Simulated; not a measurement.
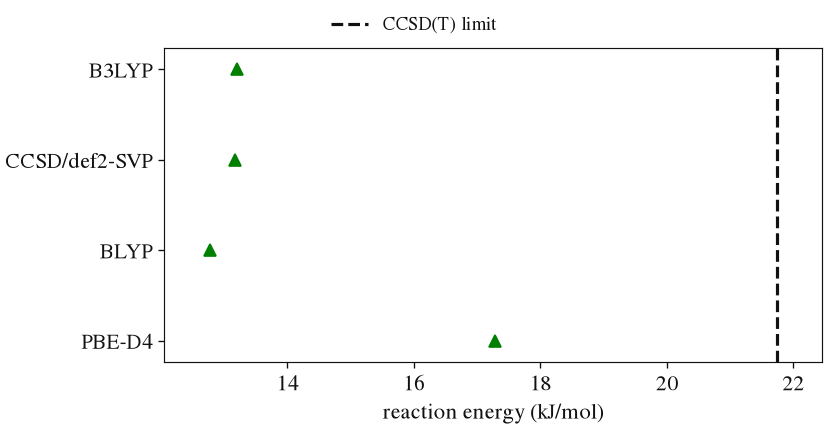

Electronic reaction energy of C₂H₇BO₂ (BC(O)OC) + H₂O (O) → CH₅BO₂ (BC(O)O) + CH₄O (CO) (SMILES in brackets) at several levels (functionals in def2-TZVPP unless a basis is named), isolated molecules at PBE0-D4 triple-zeta geometries, minima by their frequencies, no zero-point or thermal terms. The line is frozen-core CCSD(T) at the basis limit (MP2 extrapolated from triple and quadruple zeta, plus CCSD(T) less MP2 in a smaller set). No dispersion term is added to B3LYP and BLYP. The distance of CCSD/def2-SVP to the limit includes basis error.

> What do zero-point energy and temperature add?

Zero-point change 5.6 kJ/mol; at 298.15 K and 1 bar the CCSD(T) limit plus thermal terms gives an enthalpy of reaction of 24.7 and a free energy of 20.4 kJ/mol (harmonic PBE0-D4 modes, ideal gas).

> What range do the values span, the line included?

From 12.8 kJ/mol (BLYP) to 21.7 kJ/mol (CCSD(T) limit).

Note: one conformer of each flexible molecule.
